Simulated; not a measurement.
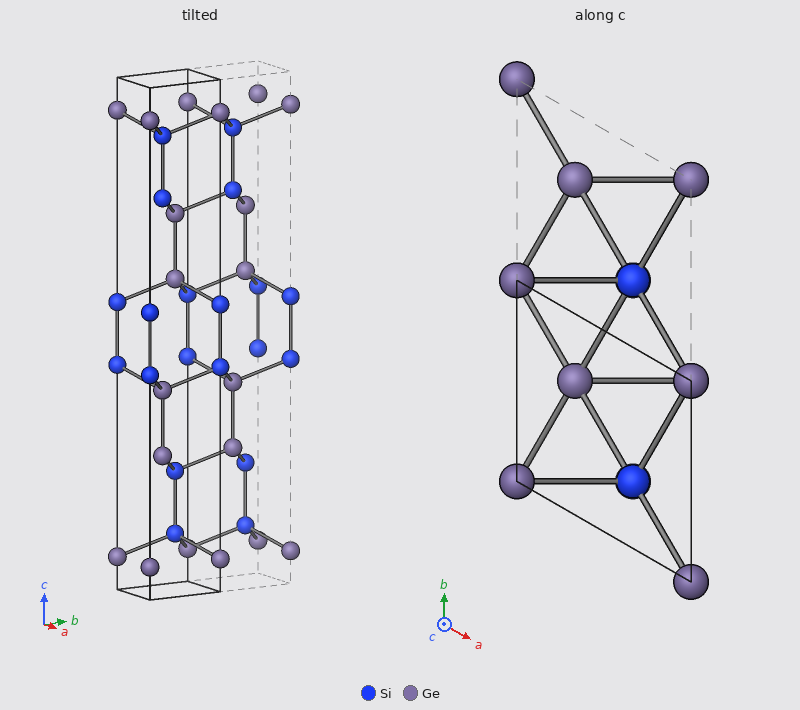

The structure above is drawn in ball-and-stick style and viewed slightly off an axis and along the c axis. A block of 1×2×1 cells is shown, with one conventional unit cell in solid outline.

SiGe, space group R-3m (No. 166), a = 3.92 Å, b = 3.92 Å, c = 19.20 Å, α = 90.00°, β = 90.00°, γ = 120.00°.

Calculation details: unnamed code, difference of finished runs, DFT, PBE, plane waves, PAW; plane waves up to 420 eV.

### How large a gap does the method give, if there is one?

A semiconductor at this level, with a gap of 0.41 eV.

Origin of the cell: a structure type filled with these elements by a generator (whether the compound takes this form wasn't checked). Earlier steps of the study may have refined or changed the cell and positions. A calculation with the program used it as input.
